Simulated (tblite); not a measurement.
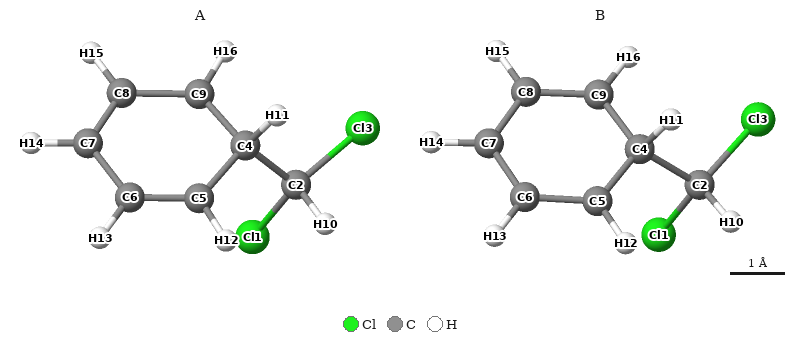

Two geometries of C$_{7}$H$_{7}$Cl$_{2}$ (charge +1), drawn at one scale. One is the start of a relaxation, the other its converged end. A ball-and-stick model, seen from a free direction.

All numbers below come from GFN2-xTB geometry optimisation, gas phase in tblite 0.8.0. 

Q: Which one is relaxed?

A: Structure B is the relaxed one. The largest move after the best rigid fit is that of Cl3, 0.19 Å. Largest moves by element: Cl 0.19 Å, H 0.15 Å, C 0.13 Å. Near-neighbour distances that change, for instance: C8–C9 1.458 → 1.367 Å, C7–C8 1.324 → 1.399 Å, C5–C6 1.302 → 1.366 Å, C2–C4 1.509 → 1.570 Å. Bond angles that change, for instance: C5–C4–C9 108.1° → 115.5°, C2–C4–H11 108.7° → 102.3°, C8–C9–H16 115.7° → 121.3°. After 62 geometry steps the energy has fallen by 15.2 kcal/mol. The run took 0.44 s on 1 thread of Arm Neoverse V2, on a shared host.
